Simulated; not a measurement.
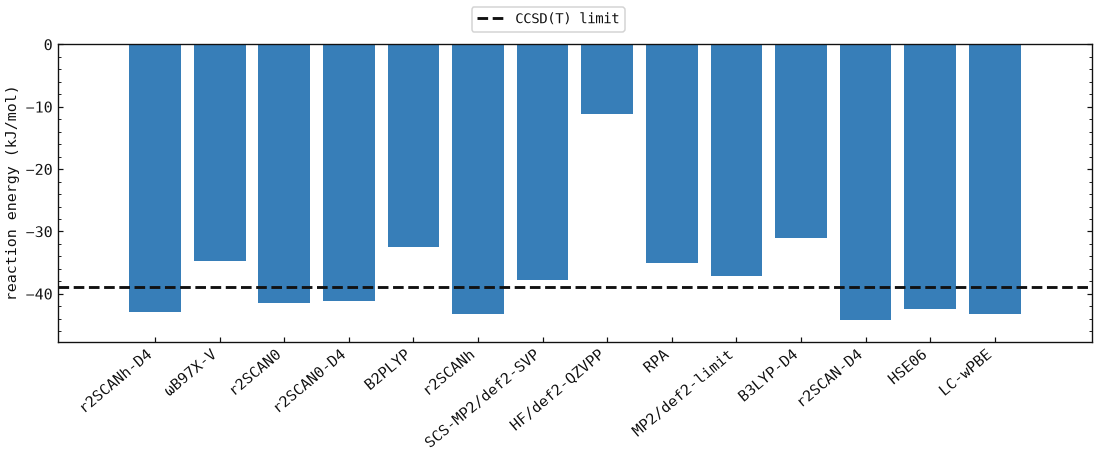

Electronic reaction energy of C₂H₇AlClN (C[N](C)[AlH][Cl]) + B₂NH₅ (BNB) → AlBNH₄Cl (B[NH][AlH][Cl]) + C₂H₈BN (BN(C)C) (SMILES in brackets) at several levels (functionals in def2-TZVPP unless a basis is named), isolated molecules at PBE0-D4 triple-zeta geometries, minima by their frequencies, no zero-point or thermal terms. The line is frozen-core CCSD(T) at the basis limit (MP2 extrapolated from triple and quadruple zeta, plus CCSD(T) less MP2 in a smaller set). B2PLYP and RPA hold a correlation term that converges slowly with the basis, so part of the distance to the limit is basis error. No dispersion term is added to r2SCAN0, B2PLYP, r2SCANh, HSE06 and LC-wPBE. The distance of SCS-MP2/def2-SVP to the limit includes basis error.

Which level comes closest to the line (CCSD(T) limit), and which misses most?

Answer. Closest SCS-MP2/def2-SVP (−37.9 kJ/mol), against −38.9 kJ/mol; farthest HF/def2-QZVPP (−11.1 kJ/mol).

What range do the values span, the line included?

Answer. From −44.2 kJ/mol (r2SCAN-D4) to −11.1 kJ/mol (HF/def2-QZVPP).

Note: one conformer of each flexible molecule.
